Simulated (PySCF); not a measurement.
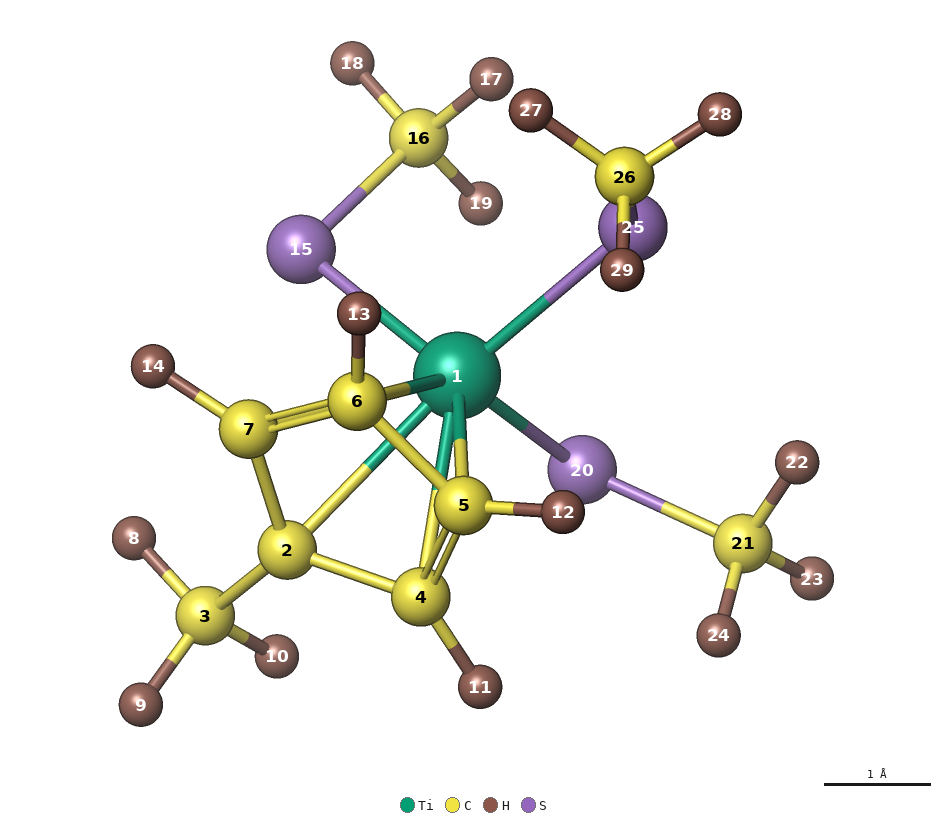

Numbered structure. The species is neutral and a spin singlet. The computed structure is the end point of a PBE0-D3(BJ)/def2-SVP optimisation. No frequency run is at hand to confirm it as a minimum.

Estimate the angles Ti1–C6–C5, C2–Ti1–C6, C2–C4–H11, C3–C2–C4, C4–C2–C7, C5–Ti1–C6, C5–Ti1–C7, C5–Ti1–S15, C7–Ti1–S15, C7–Ti1–S20, S20–C21–H23, S25–C26–H28.

| angle | degrees |
| --- | --- |
| Ti1–C6–C5 | 71.4 |
| C2–Ti1–C6 | 58.8 |
| C2–C4–H11 | 125.2 |
| C3–C2–C4 | 126.0 |
| C4–C2–C7 | 107.1 |
| C5–Ti1–C6 | 35.2 |
| C5–Ti1–C7 | 58.5 |
| C5–Ti1–S15 | 139.7 |
| C7–Ti1–S15 | 81.5 |
| C7–Ti1–S20 | 137.4 |
| S20–C21–H23 | 108.2 |
| S25–C26–H28 | 108.0 |

Timing: the PBE0-D3(BJ)/def2-SVP geometry optimisation behind this (29 atoms in its input) needed 12 min of wall time on 2 threads of AMD EPYC 9R45, with a peak memory of 2.7 GiB. The host was shared with other jobs.
